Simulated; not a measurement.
# NiI3: one candidate structure

Aim: relax NiI3 from this start, ReO3 type (Pm-3m, No. 221), and see where it ends.

Method: DFT PBE, scalar-relativistic, plane waves, PAW.

1 further run of the same task is left out (it didn't finish).

## (1) The starting structure

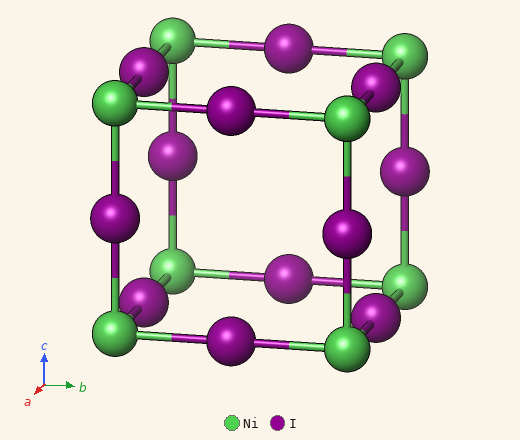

Start, viewed slightly off an axis; nickel green, iodine purple. Atoms on the faces are drawn again on the opposite ones.

Coordinates:

```
CELL_PARAMETERS angstrom
5.57581 0.00000 0.00000
0.00000 5.57581 0.00000
0.00000 0.00000 5.57581
ATOMIC_POSITIONS crystal
Ni 0.00000 0.00000 0.00000
I 0.50000 0.00000 0.00000
I 0.00000 0.50000 0.00000
I 0.00000 0.00000 0.50000
```

## (2) Quick check of gap, pressure and forces

input.yaml reads:

```yaml
crystal:
  lattice:
    - [5.5758088881, 0.0, 0.0]
    - [0.0, 5.5758088881, 0.0]
    - [0.0, 0.0, 5.5758088881]
  atoms:
    - { symbol: Ni, position: [0.0, 0.0, 0.0], spin: 2.0 }
    - { symbol: I, position: [0.5, 0.0, 0.0] }
    - { symbol: I, position: [0.0, 0.5, 0.0] }
    - { symbol: I, position: [0.0, 0.0, 0.5] }
basis:
  ecutwfc: 420
kpoints:
  mp_grid: { grid: [4, 4, 4] }
hamiltonian:
  xc: pbe
scf:
  occupations: { method: gaussian, width: 0.1 }
  lower_state_search: "off"
output:
  forces: true
  stress: true
  eigenvalues: true
  populations: true
magnetization:
  spin_polarized: true
```

Command:

```bash
$ dft run input.yaml --threads 1 --pin off --max-ram 2560MiB --backend cpu --events-out ev --progress --plain --runs-dir out
```

Standard output, cut to the lines that bear on the results:

```text
Warning: RAYON_NUM_THREADS=1 ignored (pool sized by the plan → 1); use --threads N
[...]
Pseudopotentials: kind: paw
Pseudopotential: Ni, paw, valence charge 18, recommended cutoff 420 eV (normal), Ni.paw
Pseudopotential: I, paw, valence charge 17, recommended cutoff 420 eV (normal), I.paw
Functional definition: PBE
[...]
Crystal: 4 atoms, lattice volume = 173.350 Å³
Basis set: ecut = 420 eV, 3407 PW (Γ), exchange–correlation on 80×80×80 points (8 copies of the dense FFT grid, shifted against one another)
Bands: 43, of which v1, the nominal top of the filled ones, is band 35 counted from 1 (34 counted from 0)
Symmetry: 48 space group operations
Space group: Pm-3m (ITA 221), of the structure as read, at distance tolerance 5.6e-5 Å
Magnetic group: BNS 221.92 (UNI 1594), of the structure as read, at distance tolerance 5.6e-5 Å
k-points: 10 of 64
[...]
WARN: the starting moments were not kept: the SCF closed with an absolute magnetisation of 2.2e-5 μB, where they sum to 2 μB in size (1 site). That is at most 0.1 of that sum. Measured as dr2_m measures the in/out step, that magnetisation stands 2.5e-11 eV from none, at or under the [...]
Free energy (F): -28377.827395 eV
[...]
E sigma→0 (E₀):  -28377.821903 eV
Entropy (-TS):   -0.010984 eV (-2.746 meV/atom)
Fermi energy:    3.284093 eV
[...]
--- Forces (eV/Å), atoms counted from 1 ---
  atom   1  Ni    -0.00000000     0.00000000     0.00000000
  atom   2  I     -0.00000000    -0.00000000     0.00000000
  atom   3  I      0.00000000    -0.00000000     0.00000000
  atom   4  I      0.00000000     0.00000000    -0.00000000
[...]
--- Stress (GPa, compression-positive) ---
       -2.969674       0.000000       0.000000
        0.000000      -2.969674       0.000000
        0.000000       0.000000      -2.969674
  P = ⅓ Tr σ = -2.9697 GPa (-29.697 kbar)
--- Band table (eV; the first three rows and the last of 20) ---
[...]
--- Löwdin populations: 4 sites ---
  site symbol       q [e]    m [muB]
     0     Ni     17.4573     0.0000
     1      I     17.1126    -0.0000
     2      I     17.1126    -0.0000
     3      I     17.1126    -0.0000
  spilling = 0.002970 (of n_electrons = 69.000000)
```

Wall time 20 s (1 thread of Arm Neoverse V2, shared host); peak memory 0.47 GiB.

Site by site:

| atom | Löwdin electrons |
| --- | --- |
| Ni1 | 17.46 |
| I2 | 17.11 |
| I3 | 17.11 |
| I4 | 17.11 |

The Löwdin counts miss 0.20 of the 69 electrons, which the atomic orbitals do not span, so they are no charges.

Read-out: pressure -3.0 GPa, largest force 0.00 eV/Å, gap on this mesh none (metal). The gap decides the next run's mesh: 8×8×8 points.

(Continued in part 2 of 3.)
